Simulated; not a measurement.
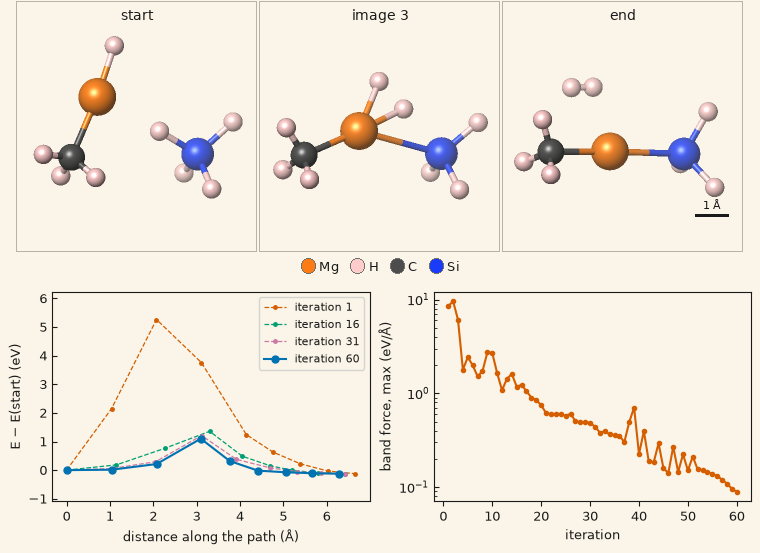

NEB run on CH8MgSi, made up at the start of CH₄Mg and SiH4. Images are numbered from 0 (start) to 8 (end). The plot follows the band through its iterations. Style: ball-and-stick. Shown at a tilt.

Theory: RKS PBE-D4/def2-SVP. Run with 7 movable images; climbing image; force threshold 0.05 eV/Å; iteration limit 60; optimiser FIRE; largest step 0.5 Å; starting path through a guess of the saddle point.

Question: How did the profile develop, and is the result final?

Answer: The result isn't final. The band hadn't converged when the run stopped after 60 iterations. The largest component of the band force went from 8.5 to 0.089 eV/Å. The barrier read from it is provisional, though the highest image hardly moved in the last two iterations. The step length is far from the usual. The first iteration put the highest image at 5.26 eV. The energy climbs by 1.10 eV to image 3 and then falls by 1.22 eV, so the end point sits at −0.12 eV.

Limits of the set-up: the start holds two separate molecules, 2.4 Å apart at their closest, whose relative position is a soft coordinate.

The run took 9.6 min on 2 threads of Intel(R) Xeon(R) Platinum 8259CL CPU @ 2.50GHz (Skylake/Cascade Lake) (shared host), peak memory 0.16 GiB.
